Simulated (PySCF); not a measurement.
## Excited-state calculation, with input and output: C$_{5}$H$_{12}$Si

System: C$_{5}$H$_{12}$Si.
Method: TDDFT PBE0/def2-SVPD, vertical, gas phase, core orbitals frozen in the response (PySCF 2.14.0).

The geometry comes from this level: GFN2-xTB.

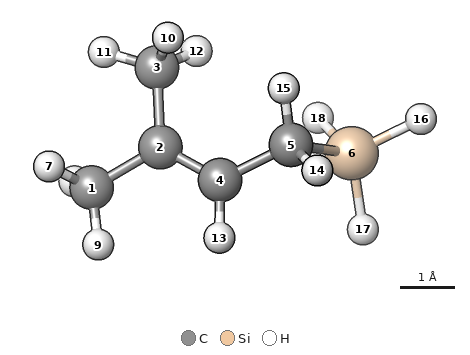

**Figure 1.** The input geometry (ball-and-stick view, seen on its broad side; atoms are numbered from 1 in the order of the input).

Input file
```
{"job": {"kind": "uv", "xc": "PBE0", "basis": "def2-SVPD", "nstates": 6, "ntriplets": 2}, "charge": 0, "multiplicity": 1}
C     -1.882088     1.539513    -0.606334
C     -0.976055     0.364104    -0.389207
C     -1.333881    -0.525716     0.769632
C      0.067377     0.127212    -1.176831
C      1.032176    -0.999500    -1.030606
Si     2.584994    -0.445429    -0.068722
H     -2.906443     1.202911    -0.768315
H     -1.880086     2.184666     0.272738
H     -1.568671     2.124731    -1.467275
H     -1.574120    -1.532190     0.425461
H     -2.197037    -0.133115     1.300822
H     -0.502240    -0.603713     1.468849
H      0.280758     0.811760    -1.987943
H      1.334360    -1.347889    -2.019880
H      0.565307    -1.841620    -0.520132
H      3.511094    -1.577046     0.028511
H      3.230817     0.659113    -0.780496
H      2.204979    -0.001474     1.273313
```

The first line tells a small driver script what to run in PySCF; the rest is the geometry in Å.

Launched with:
```bash
OMP_NUM_THREADS=1 python <driver script> task.json out
```

What the program printed
```
coarse grid: 14496 points
cycle   1  E = -486.5229100151  dE =  3.159e-01  |g| = 4.015e-01  |ddm| = 7.095e+00
cycle   2  E = -486.5138462279  dE =  9.064e-03  |g| = 4.420e-01  |ddm| = 1.757e+00
cycle   3  E = -486.5688367366  dE = -5.499e-02  |g| = 3.687e-02  |ddm| = 9.233e-01
cycle   4  E = -486.5691277456  dE = -2.910e-04  |g| = 2.002e-02  |ddm| = 1.295e-01
cycle   5  E = -486.5692254407  dE = -9.770e-05  |g| = 5.595e-03  |ddm| = 4.761e-02
cycle   6  E = -486.5692320857  dE = -6.645e-06  |g| = 2.498e-03  |ddm| = 1.530e-02
final grid: 132432 points
cycle   7  E = -486.6352310499  dE = -4.916e-05  |g| = 8.937e-03  |ddm| = 2.275e-01
cycle   8  E = -486.6352128167  dE =  1.823e-05  |g| = 1.222e-02  |ddm| = 4.686e-02
cycle   9  E = -486.6352524313  dE = -3.961e-05  |g| = 1.850e-03  |ddm| = 2.502e-02
cycle  10  E = -486.6352532989  dE = -8.675e-07  |g| = 2.652e-04  |ddm| = 3.442e-03
cycle  11  E = -486.6352533166  dE = -1.773e-08  |g| = 9.645e-05  |ddm| = 9.086e-04
cycle  12  E = -486.6352533190  dE = -2.397e-09  |g| = 2.180e-05  |ddm| = 3.114e-04
cycle  13  E = -486.6352533191  dE = -1.170e-10  |g| = 2.661e-06  |ddm| = 6.013e-05
```

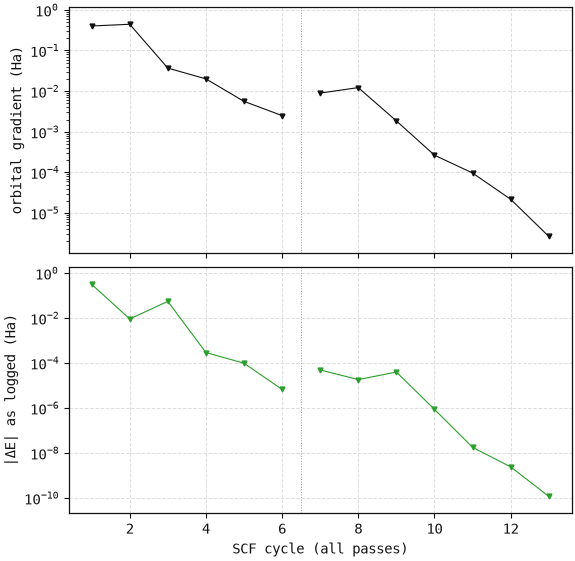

**Figure 2.** Convergence of the self-consistent field: orbital gradient and size of the energy change against the SCF cycle. The dotted line marks the change from a coarse to the final integration grid. The first 6 cycles use a coarse grid, the final grid takes over at cycle 7, and the field converges after 13 cycles in all.

```
converged SCF energy = -486.6352533191

Static polarisability (au): isotropic 90.970, principal 75.552 82.877 114.480

Singlet excitations
state   eV       nm        f      main configurations
  1   5.8342    212.5   0.00759   H->L 0.50, H->L+1 0.48
  2   6.3189    196.2   0.36050   H->L 0.46, H->L+1 0.44
  3   6.5428    189.5   0.01656   H->L+2 0.89
  4   6.7104    184.8   0.06698   H->L+3 0.72, H->L+2 0.09
  5   6.9072    179.5   0.01044   H->L+4 0.71, H->L+5 0.14, H->L+6 0.09
  6   7.0252    176.5   0.00052   H->L+5 0.81, H->L+4 0.17

Triplet excitations (Tamm-Dancoff, eV): 4.1131 5.7217
```

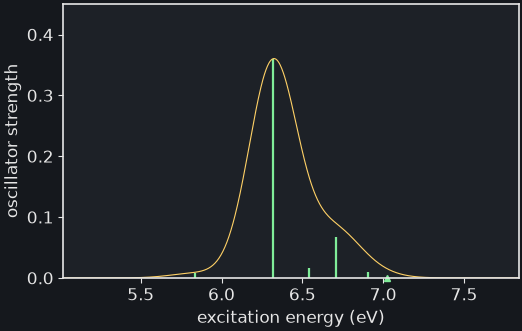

**Figure 3.** Computed excitations as sticks (degenerate states added up, dark ones marked on the axis), with a Gaussian envelope of 0.35 eV full width at half maximum, scaled to the tallest. Of the 6 states the lowest lies at 5.83 eV (f = 0.008); the strongest line is at 6.32 eV, or 196 nm (f = 0.360).

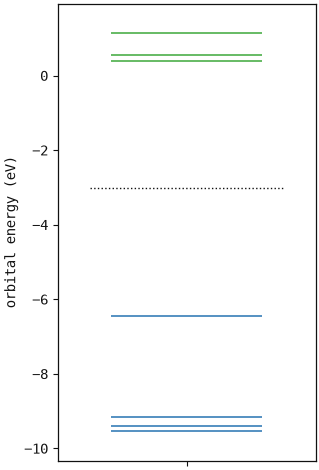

**Figure 4.** Orbital energies near the frontier; the dotted line parts filled from empty levels, and levels within 0.02 eV of each other stand side by side. Highest filled −6.45 eV, lowest empty 0.40 eV, 6.85 eV apart.

Summary

| quantity | value |
| --- | --- |
| outcome | converged |
| total energy | −486.635253 hartree |
| HOMO | −6.45 eV |
| LUMO | 0.40 eV |
| dipole moment | 0.67 D |
| mean polarisability | 90.97 a.u. |
| lowest singlet excitation | 5.83 eV |
| hardware | 1 CPU thread, shared host |
| wall time | 31 s |
| peak memory | 0.94 GiB |

Hardware used: one thread of Arm Neoverse V1. The machine was shared with other jobs.
